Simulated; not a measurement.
# Sn3GeO8: the cell at several levels of theory

Aim: relax Sn3GeO8, rutile host with PBE, r2SCAN and PBEsol and see how far the functionals disagree on the cell. This is a trial cell built on a prototype, not taken from a measured structure, and it needn't be the compound's ground state.

Code: an electronic-structure code. PAW datasets, plane waves, zero pressure. (Calculated; spin-unpolarised; the phase may be known or hypothetical.)

**1. The system as given**

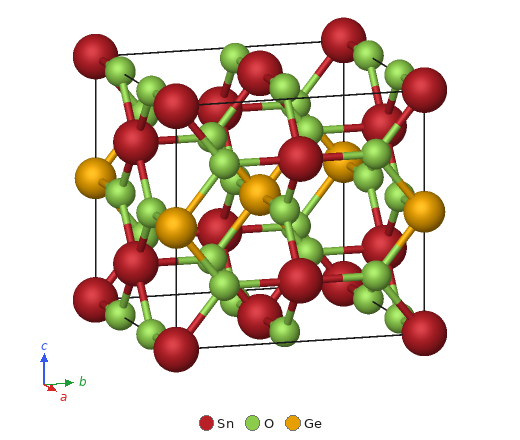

View slightly off an axis; tin red, oxygen green, germanium amber. The conventional cell is drawn.

The structure in full:

Space group Cmmm (No. 65). a = 6.651 Å, b = 6.651 Å, c = 6.332 Å, α = 90.00°, β = 90.00°, γ = 90.00°
```json
{"atom": "Sn", "site": "4l", "symmetry": "mm2", "x": "0.0000", "y": "0.5000", "z": "0.2500"}
{"atom": "Sn", "site": "2a", "symmetry": "mmm", "x": "0.0000", "y": "0.0000", "z": "0.0000"}
{"atom": "O", "site": "8n", "symmetry": "m..", "x": "0.0000", "y": "0.1940", "z": "0.2500"}
{"atom": "O", "site": "4g", "symmetry": "2mm", "x": "0.1940", "y": "0.5000", "z": "0.0000"}
{"atom": "Ge", "site": "2d", "symmetry": "mmm", "x": "0.0000", "y": "0.0000", "z": "0.5000"}
{"atom": "O", "site": "4h", "symmetry": "2mm", "x": "0.1940", "y": "0.5000", "z": "0.5000"}
```

**2. PBE: cell and atoms**

input.yaml

```yaml
crystal:
  lattice:
    - [3.32558824, -3.32558824, 0.0]
    - [3.32558824, 3.32558824, 0.0]
    - [0.0, 0.0, 6.33189614]
  atoms:
    - { symbol: Sn, position: [0.5, 0.5, 0.25] }
    - { symbol: Sn, position: [0.0, 0.0, 0.0] }
    - { symbol: O, position: [0.1940277, 0.1940277, 0.25] }
    - { symbol: O, position: [0.8059723, 0.8059723, 0.25] }
    - { symbol: O, position: [0.6940277, 0.3059723, 0.0] }
    - { symbol: O, position: [0.3059723, 0.6940277, 0.0] }
    - { symbol: Sn, position: [0.5, 0.5, 0.75] }
    - { symbol: Ge, position: [0.0, 0.0, 0.5] }
    - { symbol: O, position: [0.1940277, 0.1940277, 0.75] }
    - { symbol: O, position: [0.8059723, 0.8059723, 0.75] }
    - { symbol: O, position: [0.6940277, 0.3059723, 0.5] }
    - { symbol: O, position: [0.3059723, 0.6940277, 0.5] }
kpoints:
  mp_grid: { grid: [6, 6, 4] }
hamiltonian:
  xc: pbe
scf:
  occupations: { method: fermi_dirac, width: 0.02 }
relax:
  f_tol: 0.005
  cell: {}
```

Log:

```text
Engine: dft, x86_64-unknown-linux-gnu
Pseudopotentials: kind: paw
Pseudopotential: Sn, paw, valence charge 14, recommended cutoff 420 eV (normal), Sn.paw
Pseudopotential: O, paw, valence charge 6, recommended cutoff 420 eV (normal), O.paw
Pseudopotential: Ge, paw, valence charge 14, recommended cutoff 420 eV (normal), Ge.paw
Functional definition: PBE
  parameter kappa = 0.804
  parameter beta = 0.06672455060314922
  exchange = pbe_x(kappa = kappa, mu = beta*pi^2/3)
  correlation = pbe_c(beta = beta)
Crystal: 12 atoms, lattice volume = 140.056 Å³
Basis set: ecut = 420 eV, 2757 PW (Γ), exchange–correlation on 64×64×90 points (8 copies of the dense FFT grid, shifted against one another)
Bands: 64, of which v1, the nominal top of the filled ones, is band 52 counted from 1 (51 counted from 0)
Symmetry: 8 space group operations
Space group: Cmmm (ITA 65), of the structure as read, at distance tolerance 5.2e-5 Å
k-points: 39 of 144
Non-local potential: Sn, projectors of the file, l = 0: 2, l = 1: 2, l = 2: 2, l = 3: 2
Non-local potential: O, projectors of the file, l = 0: 2, l = 1: 2, l = 2: 1
Non-local potential: Ge, projectors of the file, l = 0: 2, l = 1: 2, l = 2: 3, l = 3: 1
PAW form: soft (Blöchl's): semilocal exchange-correlation on the pseudo side does not see the compensation charge
PAW one-centre angular grid: Sn, 590 points (default); XC on 64 Gauss nodes
PAW one-centre angular grid: O, 110 points (default); XC on 64 Gauss nodes
PAW one-centre angular grid: Ge, 590 points (default); XC on 64 Gauss nodes
Initial density: superposition of atomic densities (neutral atoms: chi_scale 0, normalization atom), corrected by the library's trained network
Initial wavefunctions: pseudopotential atomic-orbital guess
Functional: x = pbe(κ = 0.804, μ = 0.2195149727645171), c = pbe(β = 0.06672455060314922)
SCF iter   1: F=—  HF=-26905.641345 eV  |F-HF|=—  |Δ(HF+E_count)|=         —  Δρ=1.63e-3  dr2=1.99e-3  ethr=1.77e-3  ⟨swp⟩=6.3  Hψ=10603  notcnv=0  defer=31
preconditioner: auto → Resta (q_TF=auto, 2.596 Å⁻¹)  ε∞=3.6  [insulator: Δε(μ)=0.705 eV  Ē_g=19.945 eV  σ=0.020 eV  W_gap=1.00  n_scr=36 (ndim 8)  ℏωp=32.0 eV  f_vac=0.027  D(μ)=0.00/eV (n_scr^D=0)  ε∞_Penn≈3.6]
SCF iter   2: F=—  HF=-26905.642501 eV  |F-HF|=—  |Δ(HF+E_count)|=   1.16e-3  Δρ=8.83e-4  dr2=5.54e-4  ethr=1.92e-6  ⟨swp⟩=2.3  Hψ=5091  notcnv=0  defer=257
SCF iter   3: F=—  HF=-26905.643205 eV  |F-HF|=—  |Δ(HF+E_count)|=   7.04e-4  Δρ=3.97e-4  dr2=1.55e-4  ethr=5.33e-7  ⟨swp⟩=2.0  Hψ=4233  notcnv=0  defer=257
SCF iter   4: F=—  HF=-26905.643035 eV  |F-HF|=—  |Δ(HF+E_count)|=   1.70e-4  Δρ=8.70e-5  dr2=1.07e-5  ethr=1.49e-7  ⟨swp⟩=2.0  Hψ=3236  notcnv=0  defer=257
SCF iter   5: F=—  HF=-26905.643505 eV  |F-HF|=—  |Δ(HF+E_count)|=   4.70e-4  Δρ=6.70e-5  dr2=5.42e-6  ethr=1.03e-8  ⟨swp⟩=2.0  Hψ=4251  notcnv=0  defer=257
SCF iter   6: F=—  HF=-26905.643505 eV  |F-HF|=—  |Δ(HF+E_count)|=   5.43e-7  Δρ=2.47e-5  dr2=6.36e-7  ethr=5.21e-9  ⟨swp⟩=2.0  Hψ=3390  notcnv=0  defer=257
SCF iter   7: F=-26905.643505 eV  HF=-26905.643505 eV  |F-HF|=2.80e-8  |Δ(HF+E_count)|=   2.20e-7  Δρ=5.68e-6  dr2=3.98e-8  ethr=9.62e-11  ⟨swp⟩=3.6  Hψ=9057  notcnv=0
SCF 1 converged in 7 iterations: F = -26905.643505 eV  dr2 = 3.98e-8
relax step   1: F+E_penalty+E_count = -26905.64350481 eV  Δ(F+E_penalty+E_count) = +0.000e0 eV  max|allowed force component| = 2.168e0 eV/Å  Δτ_max = 0.0000 Å  P = +4.979 GPa  Ω = 140.056 Å³  (7 SCF iters, dr2 threshold 1.00e-7 eV, accepted)
[... from here on, the SCF cycles and remarks between the steps are left out ...]
relax step   2: F+E_penalty+E_count = -26906.21992621 eV  Δ(F+E_penalty+E_count) = -5.764e-1 eV  max|allowed force component| = 6.034e-1 eV/Å  Δτ_max = 0.0786 Å  P = -1.583 GPa  Ω = 143.173 Å³  energy of the carried Pulay correction = -1.583e-2 eV  (8 SCF iters, dr2 threshold 1.20e-6 eV, accepted)
relax step   3: F+E_penalty+E_count = -26906.29056562 eV  Δ(F+E_penalty+E_count) = -7.064e-2 eV  max|allowed force component| = 2.577e-1 eV/Å  Δτ_max = 0.0478 Å  P = +0.367 GPa  Ω = 141.561 Å³  energy of the carried Pulay correction = -7.685e-3 eV  (7 SCF iters, dr2 threshold 1.20e-6 eV, accepted)
relax step   4: F+E_penalty+E_count = -26906.29634230 eV  Δ(F+E_penalty+E_count) = -5.777e-3 eV  max|allowed force component| = 7.442e-2 eV/Å  Δτ_max = 0.0105 Å  P = +0.045 GPa  Ω = 141.863 Å³  energy of the carried Pulay correction = -9.220e-3 eV  (5 SCF iters, dr2 threshold 1.20e-6 eV, accepted)
relax step   5: F+E_penalty+E_count = -26906.29676626 eV  Δ(F+E_penalty+E_count) = -4.240e-4 eV  max|allowed force component| = 2.000e-2 eV/Å  Δτ_max = 0.0031 Å  P = +0.026 GPa  Ω = 141.903 Å³  energy of the carried Pulay correction = -9.424e-3 eV  (4 SCF iters, dr2 threshold 3.46e-7 eV, accepted)
relax step   6: F+E_penalty+E_count = -26906.29662052 eV  Δ(F+E_penalty+E_count) = +1.457e-4 eV  max|allowed force component| = 6.626e-4 eV/Å  Δτ_max = 0.0011 Å  P = +0.008 GPa  Ω = 141.944 Å³  energy of the carried Pulay correction = -9.632e-3 eV  (5 SCF iters, dr2 threshold 2.50e-8 eV, accepted)
relax step   7: F+E_penalty+E_count = -26906.30817353 eV  Δ(F+E_penalty+E_count) = -1.155e-2 eV  max|allowed force component| = 1.381e-3 eV/Å  Δτ_max = 0.0000 Å  P = +0.137 GPa  Ω = 141.944 Å³  stress off target by 2.47e-1 GPa  SCF on the basis re-selected at this cell (its energy is not comparable with the rows above)  (7 SCF iters)
relax step   8: F+E_penalty+E_count = -26906.30760056 eV  Δ(F+E_penalty+E_count) = +5.730e-4 eV  max|allowed force component| = 8.063e-4 eV/Å  Δτ_max = 0.0003 Å  P = +0.007 GPa  Ω = 142.073 Å³  energy of the carried Pulay correction = -6.938e-4 eV  (4 SCF iters, dr2 threshold 1.53e-7 eV, accepted)
relax step   9: F+E_penalty+E_count = -26906.30820990 eV  Δ(F+E_penalty+E_count) = -6.093e-4 eV  max|allowed force component| = 8.290e-4 eV/Å  Δτ_max = 0.0000 Å  P = +0.010 GPa  Ω = 142.073 Å³  stress off target by 1.82e-2 GPa  SCF on the basis re-selected at this cell (its energy is not comparable with the rows above)  (6 SCF iters)
basis re-selected at this cell: Δ(F+E_penalty+E_count) = -6.093e-4 eV, ΔP = +0.003 GPa vs the last step (what re-selecting the basis moved, of the pressure what is left beyond the Pulay correction that the steps carried, after the strain that the cell walked since its last selection, with what the two solves' SCF thresholds leave and, on support functions, any second-order correction that the steps lacked; it is no measure of the basis error at this ecutwfc). This SCF's stress stands 1.82e-2 GPa from its target on what of the cell is left free (relax.cell.stress_tol is 5.00e-2 GPa) and its largest allowed force component is 8.29e-4 eV/Å (relax.f_tol is 5.00e-3 eV/Å): within both
SCF converged after 6 iterations
Free energy (F): -26906.308210 eV
Harris-Foulkes:  -26906.308210 eV  (|F-HF|=1.06e-10)
Internal energy: -26906.308210 eV  (E = F + TS)
E sigma→0 (E₀):  -26906.308210 eV
Fermi energy:    9.346505 eV
--- Per-component energies (eV) ---
  E_band       = -341.670780
  E_kinetic    = 2080.927102
  E_local      = -7311.438294  (includes V_loc(G=0)·N_el)
  E_nonlocal   = 722.012052
  E_hartree    = 3495.887971
  E_xc         = -1801.672876
  E_vxc        = -1094.230831  (∫ρ·V_xc dr)
  E_paw        = -15736.328126  (= ΣΔE_a)
  E_vpaw       = -1730.737321  (= ΣTr[D̂ρ^β])
  E_aug_tail   = 0.020240  (compensation charges beyond the density's cutoff)
  E_ewald      = -8355.716279
  E_smearing   = -0.000000  (= −TS)
  E_closure    = 0.000000  (closes the sum)
  Σ components = -26906.308210   (vs F -26906.308210, Δ=0.00e0)
--- Forces (eV/Å), atoms counted from 1 ---
  atom   1  Sn     0.00000000     0.00000000    -0.00082896
  atom   2  Sn    -0.00000000     0.00000000     0.00000000
  atom   3  O      0.00013640    -0.00000000     0.00001354
  atom   4  O     -0.00013640     0.00000000     0.00001354
  atom   5  O      0.00000000     0.00038782    -0.00000000
  atom   6  O     -0.00000000    -0.00038782     0.00000000
  atom   7  Sn    -0.00000000    -0.00000000     0.00082896
  atom   8  Ge     0.00000000     0.00000000     0.00000000
  atom   9  O      0.00013640    -0.00000000    -0.00001354
  atom  10  O     -0.00013640     0.00000000    -0.00001354
  atom  11  O      0.00000000     0.00025854     0.00000000
  atom  12  O     -0.00000000    -0.00025854    -0.00000000
  max |Σ_I F_I| component: 1.68e-18 eV/Å
--- Stress (GPa, compression-positive) ---
        0.015299       0.000000       0.000000
        0.000000       0.018183       0.000000
        0.000000       0.000000      -0.002718
  P = ⅓ Tr σ = 0.0103 GPa (0.103 kbar)
--- Band table (eV; the first three rows and the last of 39) ---
  k-point 0: bands = ["-15.0456", "-15.0419", "-14.8904", "-14.8762", "-14.8691", "-12.1160", "-12.0714", "-11.6157", "-11.5392", "-11.5038", "-11.3084", "-11.2905", "-11.2705", "-11.2154", "-11.2095", "-11.1357", "-11.1251", "-11.1143", "-11.0997", "-11.0780", "-10.1169", "-8.4929", "-8.3519", "-8.2886", "-8.0618", "-7.0314", "-6.8433", "-6.8001", "0.2645", "1.3489", "1.7983", "4.3931", "4.4912", "4.6324", "4.9625", "4.9731", "5.0387", "5.1413", "5.7630", "6.0137", "6.3593", "6.7105", "6.9514", "7.1570", "7.4638", "7.5001", "7.5296", "7.5959", "7.8352", "8.2563", "8.3372", "9.0320", "9.6607", "14.2179", "14.6210", "14.7630", "14.8532", "15.5060", "18.0031", "18.8258", "19.3856", "19.4194", "19.4249", "19.5546"]
[... 3 lines left out ...]
--- Relaxed structure (7 steps of the walk, 7 accepted, 2 SCFs on fresh bases) ---
  F+E_penalty+E_count = -26906.30820990 eV   max|allowed force component| = 8.290e-4 eV/Å   (the final SCF, on the basis selected at the relaxed cell)
  cell:  # Å, volume = 142.0732 Å³
    - [3.3602076385395976, -3.34543949771473, 0.0]
    - [3.3602076385395976, 3.34543949771473, 0.0]
    - [0.0, 0.0, 6.319212849995722]
  atoms:
    - { symbol: Sn, position: [0.49999999999999994, 0.49999999999999994, 0.25649905407545803] }
    - { symbol: Sn, position: [1.9561089844703762e-19, 1.9561089844703762e-19, 7.990671398260943e-20] }
    - { symbol: O, position: [0.18723957675721786, 0.18723957675721786, 0.2659703190055576] }
    - { symbol: O, position: [0.8127604232427819, 0.8127604232427819, 0.2659703190055576] }
    - { symbol: O, position: [0.6923553055688487, 0.3076446944311511, 7.990671398260943e-20] }
    - { symbol: O, position: [0.3076446944311511, 0.6923553055688487, 7.990671398260943e-20] }
    - { symbol: Sn, position: [0.49999999999999994, 0.49999999999999994, 0.7435009459245419] }
    - { symbol: Ge, position: [1.9561089844703762e-19, 1.9561089844703762e-19, 0.5] }
    - { symbol: O, position: [0.18723957675721786, 0.18723957675721786, 0.7340296809944425] }
    - { symbol: O, position: [0.8127604232427819, 0.8127604232427819, 0.7340296809944425] }
    - { symbol: O, position: [0.7072574166523513, 0.2927425833476486, 0.5] }
    - { symbol: O, position: [0.2927425833476486, 0.7072574166523513, 0.5] }
```

Wall time 52 s (1 × NVIDIA H100 80GB HBM3 with 2 threads of AMD EPYC 7R13 (Zen 3), shared host); peak host memory 1.2 GiB.

Step by step:

| step | energy change (meV/atom) | largest force (eV/Å) | pressure (GPa) | volume (Å³/atom) |
| --- | --- | --- | --- | --- |
| 1 | 0.0 | 2.1682 | 4.98 | 11.671 |
| 2 | -48.0 | 0.6034 | -1.58 | 11.931 |
| 3 | -53.9 | 0.2577 | 0.37 | 11.797 |
| 4 | -54.4 | 0.0744 | 0.04 | 11.822 |
| 5 | -54.4 | 0.0200 | 0.03 | 11.825 |
| 6 | -54.4 | 0.0007 | 0.01 | 11.829 |
| 7 | -55.4 | 0.0014 | 0.14 | 11.829 |
| 8 | -55.3 | 0.0008 | 0.01 | 11.839 |
| 9 | -55.4 | 0.0008 | 0.01 | 11.839 |

Steps 7, 9 solve the same cell on a plane-wave basis chosen anew, so the energy can jump there without a move.

The table lists every geometry solved, with passes on a fresh basis, whose energies don't compare exactly with the rows above.

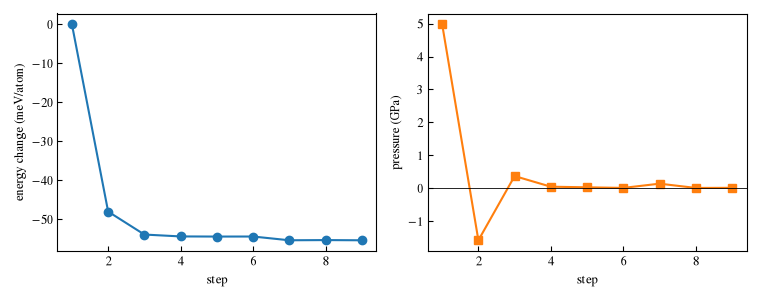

Energy and pressure along the relaxation.

|  | before | after | change |
| --- | --- | --- | --- |
| a (Å) | 6.651 | 6.691 | +0.60 % |
| b (Å) | 6.651 | 6.720 | +1.04 % |
| c (Å) | 6.332 | 6.319 | -0.20 % |
| volume (Å³/atom) | 11.671 | 11.839 | +1.44 % |
| shortest distance (Å) | 2.035 | 1.942 | -4.58 % |
| space group | Cmmm | Cmmm | same |

(Continued in part 2 of 3.)
